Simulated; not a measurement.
# Single-point calculation, with input and output: InGa3As4

- system: InGa3As4 (P-43m, 8 atoms in the cell)
- method: DFT PBEsol, scalar-relativistic, plane waves, PAW, no spin polarisation

The structure was built on a prototype by a generator; it need not be a known phase. Figures and captions count atoms from 1; the log counts them from 0 in places.

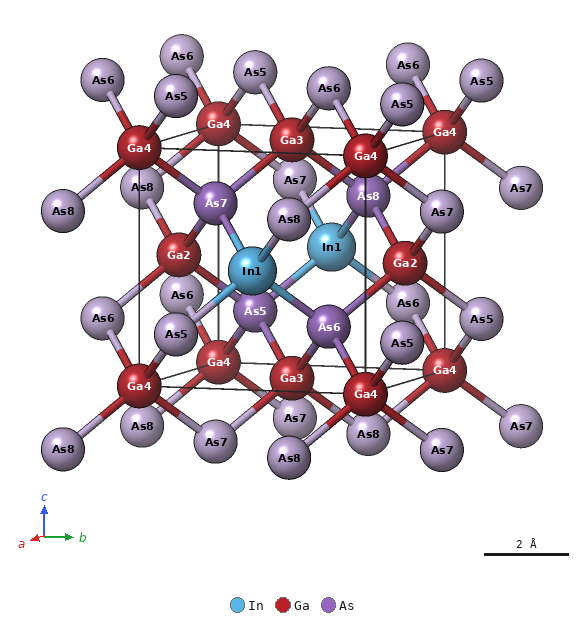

**Figure 1.** The structure as given in the input (ball-and-stick view of the cell of the calculation, seen slightly off an axis; neighbours outside the cell are drawn fainter; atoms are numbered from 1 in the order of the input). Near neighbours in the crystal (not all of them lie inside the picture): In has 4 As at 2.49 Å; Ga has 4 As at 2.49 Å; As has 3 Ga at 2.49 Å and 1 In at 2.49 Å.

### Input file
```yaml
crystal:
  lattice:
    - [5.749275, 0.0, 0.0]
    - [0.0, -5.749275, 0.0]
    - [0.0, 0.0, -5.749275]
  atoms:
    - { symbol: In, position: [0.0, 0.5, 0.5] }
    - { symbol: Ga, position: [0.5, 0.0, 0.5] }
    - { symbol: Ga, position: [0.5, 0.5, 0.0] }
    - { symbol: Ga, position: [0.0, 0.0, 0.0] }
    - { symbol: As, position: [0.25, 0.25, 0.25] }
    - { symbol: As, position: [0.75, 0.75, 0.25] }
    - { symbol: As, position: [0.75, 0.25, 0.75] }
    - { symbol: As, position: [0.25, 0.75, 0.75] }
basis:
  ecutwfc: 420
kpoints:
  mp_grid: { grid: [4, 4, 4] }
hamiltonian:
  xc: pbesol
scf:
  occupations: { method: gaussian, width: 0.1 }
output:
  forces: true
  stress: true
  eigenvalues: true
```

Run on 2 threads of Arm Neoverse V1, 112 GiB of memory available, shared host.

Run as:
```bash
dft run input.yaml --threads 2 --pin off --max-ram 5120MiB --backend cpu --events-out ev --progress --plain --runs-dir out
```

### Log
```
Engine: dft, aarch64-unknown-linux-gnu
Pseudopotentials: kind: paw
Pseudopotential: In, paw, valence charge 13, recommended cutoff 420 eV (normal), In.paw
Pseudopotential: Ga, paw, valence charge 13, recommended cutoff 420 eV (normal), Ga.paw
Pseudopotential: As, paw, valence charge 15, recommended cutoff 420 eV (normal), As.paw
Functional definition: PBEsol
  exchange = pbesol_x
  correlation = pbesol_c
Crystal: 8 atoms, lattice volume = 190.037 Å³
Basis set: ecut = 420 eV, 3743 PW (Γ), exchange–correlation on 80×80×80 points (8 copies of the dense FFT grid, shifted against one another)
Bands: 68, of which v1, the nominal top of the filled ones, is band 56 counted from 1 (55 counted from 0)
Symmetry: 24 space group operations
Space group: P-43m (ITA 215), of the structure as read, at distance tolerance 5.7e-5 Å
k-points: 10 of 64 (time reversal used)
Non-local potential: In, projectors of the file, l = 0: 2, l = 1: 2, l = 2: 2, l = 3: 2
Non-local potential: Ga, projectors of the file, l = 0: 2, l = 1: 2, l = 2: 3, l = 3: 1
Non-local potential: As, projectors of the file, l = 0: 2, l = 1: 2, l = 2: 3, l = 3: 1
PAW form: soft (Blöchl's): semilocal exchange-correlation on the pseudo side does not see the compensation charge
PAW frozen core: In, regenerated for the run's functional, and the local potential with it (the file was generated under x = pbe(κ = 0.804, μ = 0.2195149727645171), c = pbe(β = 0.06672455060314922))
PAW frozen core: Ga, regenerated for the run's functional, and the local potential with it (the file was generated under x = pbe(κ = 0.804, μ = 0.2195149727645171), c = pbe(β = 0.06672455060314922))
PAW frozen core: As, regenerated for the run's functional, and the local potential with it (the file was generated under x = pbe(κ = 0.804, μ = 0.2195149727645171), c = pbe(β = 0.06672455060314922))
PAW one-centre angular grid: In, 590 points (default); XC on 64 Gauss nodes
PAW one-centre angular grid: Ga, 590 points (default); XC on 64 Gauss nodes
PAW one-centre angular grid: As, 590 points (default); XC on 64 Gauss nodes
Initial density: superposition of atomic densities (neutral atoms: chi_scale 0, normalization atom), corrected by the library's trained network
Initial wavefunctions: pseudopotential atomic-orbital guess
Functional: x = pbesol(κ = 0.804, μ = 0.12345679012345678), c = pbesol(β = 0.046)
SCF iter   1: F=—  HF=-36009.001601 eV  |F-HF|=—  |Δ(HF+E_count)|=         —  Δρ=3.46e-3  dr2=3.50e-2  ethr=1.77e-3  ⟨swp⟩=6.9  Hψ=2570  notcnv=0  defer=1
preconditioner: auto → Resta (q_TF=auto, 2.498 Å⁻¹)  ε∞=3.5  [insulator: Δε(μ)=0.150 eV  Ē_g=14.403 eV  σ=0.100 eV  W_gap=0.68  n_scr=56 (ndim 8)  ℏωp=22.9 eV  f_vac=0.091  D(μ)=0.33/eV (n_scr^D=0)  ε∞_Penn≈3.5]
SCF iter   2: F=—  HF=-36008.987652 eV  |F-HF|=—  |Δ(HF+E_count)|=   1.39e-2  Δρ=1.72e-3  dr2=8.49e-3  ethr=3.12e-5  ⟨swp⟩=2.6  Hψ=1353  notcnv=0  defer=1
SCF iter   3: F=—  HF=-36008.986308 eV  |F-HF|=—  |Δ(HF+E_count)|=   1.34e-3  Δρ=5.55e-4  dr2=8.78e-4  ethr=7.58e-6  ⟨swp⟩=2.0  Hψ=978  notcnv=0
automatic band count: iteration 3 solves 66 bands in place of 68: the levels show a gap, and the empty bands left out lie too high to hold charge; the band table lists the bands solved (type scf.n_extra_bands for more)
SCF iter   4: F=—  HF=-36008.986320 eV  |F-HF|=—  |Δ(HF+E_count)|=   1.18e-5  Δρ=2.60e-4  dr2=1.98e-4  ethr=7.84e-7  ⟨swp⟩=2.0  Hψ=979  notcnv=0
SCF iter   5: F=—  HF=-36008.986322 eV  |F-HF|=—  |Δ(HF+E_count)|=   2.51e-6  Δρ=1.20e-4  dr2=3.10e-5  ethr=1.76e-7  ⟨swp⟩=2.0  Hψ=979  notcnv=0
SCF iter   6: F=—  HF=-36008.986365 eV  |F-HF|=—  |Δ(HF+E_count)|=   4.24e-5  Δρ=2.31e-5  dr2=8.82e-7  ethr=2.76e-8  ⟨swp⟩=2.0  Hψ=979  notcnv=0
SCF iter   7: F=-36008.986366 eV  HF=-36008.986366 eV  |F-HF|=6.66e-8  |Δ(HF+E_count)|=   1.60e-6  Δρ=7.33e-6  dr2=7.59e-8  ethr=8.93e-11  ⟨swp⟩=7.0  Hψ=2958  notcnv=0
SCF 1 converged in 7 iterations: F = -36008.986366 eV  dr2 = 7.59e-8
  greatest PAW one-centre occupation: 0.999 electrons in one spin orbital (limit 2), on the As atom at site 7 (counted from 0), in its partial waves of l = 2
SCF converged after 7 iterations
Free energy (F): -36008.986366 eV
Harris-Foulkes:  -36008.986366 eV  (|F-HF|=6.66e-8)
Internal energy: -36008.984877 eV  (E = F + TS)
E sigma→0 (E₀):  -36008.985621 eV
Entropy (-TS):   -0.001490 eV (-0.186 meV/atom)
Fermi energy:    8.129780 eV
--- Per-component energies (eV) ---
  E_band       = -1260.907884
  E_kinetic    = 1006.572446
  E_local      = -15046.000778  (includes V_loc(G=0)·N_el)
  E_nonlocal   = -1026.277554
  E_hartree    = 7506.174449
  E_xc         = -734.046133
  E_vxc        = -591.692465  (∫ρ·V_xc dr)
  E_paw        = -17106.639236  (= ΣΔE_a)
  E_vpaw       = -615.846191  (= ΣTr[D̂ρ^β])
  E_aug_tail   = -0.000299  (compensation charges beyond the density's cutoff)
  E_ewald      = -10615.458322
  E_core_change = 6.690551  (= ΣΔE_core)
  E_smearing   = -0.001490  (= −TS)
  E_closure    = 0.000000  (closes the sum)
  Σ components = -36008.986366   (vs F -36008.986366, Δ=0.00e0)
--- Forces (eV/Å), atoms counted from 1 ---
  atom   1  In    -0.00000000    -0.00000000     0.00000000
  atom   2  Ga    -0.00000000     0.00000000    -0.00000000
  atom   3  Ga    -0.00000000    -0.00000000     0.00000000
  atom   4  Ga    -0.00000000     0.00000000    -0.00000000
  atom   5  As     0.79956962     0.79956962     0.79956962
  atom   6  As    -0.79956962    -0.79956962     0.79956962
  atom   7  As    -0.79956962     0.79956962    -0.79956962
  atom   8  As     0.79956962    -0.79956962    -0.79956962
  max |Σ_I F_I| component: 7.77e-16 eV/Å
--- Stress (GPa, compression-positive) ---
        1.298759      -0.000000       0.000000
       -0.000000       1.298759       0.000000
        0.000000      -0.000000       1.298759
  P = ⅓ Tr σ = 1.2988 GPa (12.988 kbar)
--- Band table (eV; the first three rows and the last of 10) ---
  k-point 0: bands = ["-27.1330", "-27.1316", "-27.1316", "-27.1316", "-27.1298", "-27.1298", "-27.1285", "-27.1285", "-27.1285", "-27.1276", "-27.1276", "-27.1276", "-27.1208", "-27.1208", "-27.1208", "-27.1205", "-27.1205", "-27.1196", "-27.1196", "-27.1196", "-6.8432", "-6.8432", "-6.8432", "-6.7373", "-6.7373", "-6.7373", "-6.7023", "-6.7023", "-6.7023", "-6.6967", "-6.6925", "-6.6925", "-6.6712", "-6.6712", "-6.6687", "-6.5329", "-6.5329", "-6.5329", "-6.3672", "-6.3672", "-4.5321", "-2.1204", "-2.1204", "-2.1204", "1.3447", "1.3447", "1.5423", "5.3799", "5.3799", "5.3799", "5.4292", "5.4292", "5.4292", "8.0241", "8.0241", "8.0241", "8.1886", "9.3941", "9.3941", "9.3941", "9.5395", "9.5395", "10.0923", "11.7442", "11.7442", "11.7442"]
  k-point 1: bands = ["-27.1328", "-27.1318", "-27.1315", "-27.1315", "-27.1296", "-27.1295", "-27.1287", "-27.1284", "-27.1284", "-27.1279", "-27.1277", "-27.1277", "-27.1208", "-27.1207", "-27.1207", "-27.1205", "-27.1204", "-27.1198", "-27.1198", "-27.1198", "-6.8367", "-6.8367", "-6.8293", "-6.7541", "-6.7330", "-6.7330", "-6.7093", "-6.7093", "-6.7036", "-6.6936", "-6.6911", "-6.6881", "-6.6742", "-6.6713", "-6.6708", "-6.5409", "-6.5409", "-6.5399", "-6.3673", "-6.3665", "-4.2926", "-2.6931", "-2.0908", "-2.0908", "1.4187", "1.5495", "2.2754", "4.9592", "4.9755", "5.0412", "5.0412", "5.6591", "5.6591", "6.0031", "7.3905", "7.3905", "9.4234", "10.0787", "10.2331", "10.4559", "10.4559", "10.5604", "11.0163", "11.1076", "12.6551", "12.6551"]
  k-point 2: bands = ["-27.1323", "-27.1322", "-27.1315", "-27.1315", "-27.1292", "-27.1291", "-27.1288", "-27.1286", "-27.1283", "-27.1283", "-27.1278", "-27.1278", "-27.1207", "-27.1206", "-27.1205", "-27.1205", "-27.1201", "-27.1200", "-27.1199", "-27.1199", "-6.8294", "-6.8294", "-6.7977", "-6.7888", "-6.7254", "-6.7254", "-6.7201", "-6.7201", "-6.7045", "-6.6910", "-6.6872", "-6.6821", "-6.6792", "-6.6757", "-6.6706", "-6.5492", "-6.5492", "-6.5460", "-6.3674", "-6.3660", "-3.6882", "-3.5513", "-2.0606", "-2.0606", "1.5013", "1.6591", "3.9111", "4.0905", "4.5905", "4.6041", "4.7509", "4.7509", "6.3335", "6.3335", "6.4266", "6.4266", "9.9106", "10.0087", "11.0575", "11.1103", "12.2052", "12.5253", "12.5253", "12.8287", "13.2234", "13.2234"]
  k-point 9: bands = ["-27.1321", "-27.1318", "-27.1318", "-27.1318", "-27.1288", "-27.1288", "-27.1288", "-27.1284", "-27.1284", "-27.1284", "-27.1284", "-27.1284", "-27.1203", "-27.1203", "-27.1203", "-27.1203", "-27.1203", "-27.1202", "-27.1202", "-27.1202", "-6.8163", "-6.8065", "-6.8065", "-6.8065", "-6.7278", "-6.7278", "-6.7278", "-6.7276", "-6.7276", "-6.6838", "-6.6838", "-6.6838", "-6.6758", "-6.6758", "-6.6758", "-6.5561", "-6.5561", "-6.5561", "-6.3613", "-6.3613", "-2.9202", "-2.7728", "-2.7728", "-2.7728", "1.4876", "1.4876", "1.4876", "1.7370", "6.8265", "6.8265", "6.8265", "6.8976", "6.8976", "6.9955", "6.9955", "6.9955", "8.7173", "8.7173", "8.7173", "9.5376", "12.4856", "12.4856", "12.4856", "12.5647", "12.5647", "12.7792"]
```

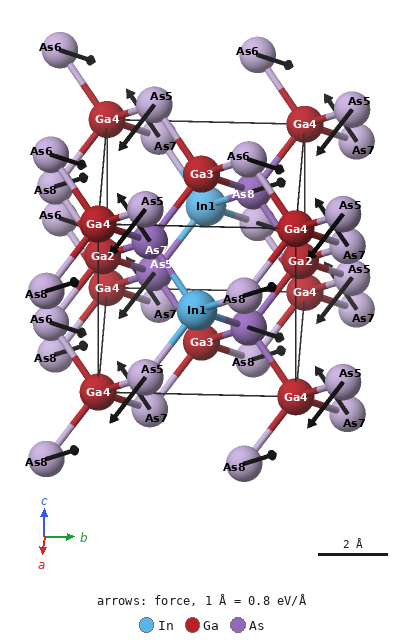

**Figure 2.** Forces on the atoms as black arrows (ball-and-stick view of the cell of the calculation, seen at an oblique angle; neighbours outside the cell are drawn fainter; atoms are numbered from 1 in the order of the input). The largest act on all 4 As atoms (1.38 eV/Å). The geometry is not a stationary point of this energy.

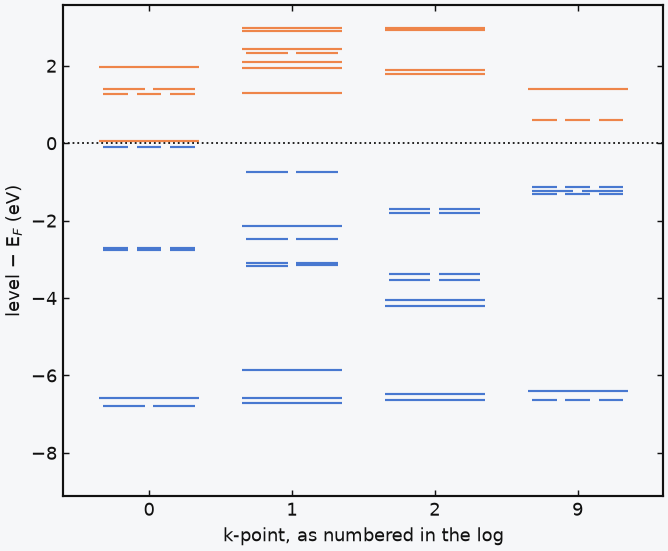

**Figure 3.** Kohn–Sham levels near the Fermi level (dotted) at the few k-points that the log prints; levels within 0.02 eV of each other stand side by side. Among these points the highest filled and lowest empty levels are 0.16 eV apart, which is the gap on the mesh.

### Results in brief

```tsv
quantity	value
outcome	converged
space group (tolerance 0.01 Å)	P-43m (215)
electrons treated	112
free energy	−36008.9864 eV
Fermi energy	8.130 eV
gap on the k-point mesh	0.16 eV
pressure	1.30 GPa
largest force (length of the vector)	1.385 eV/Å
wall time	6.7 s (CPU time 13 s)
peak memory	0.48 GiB
```
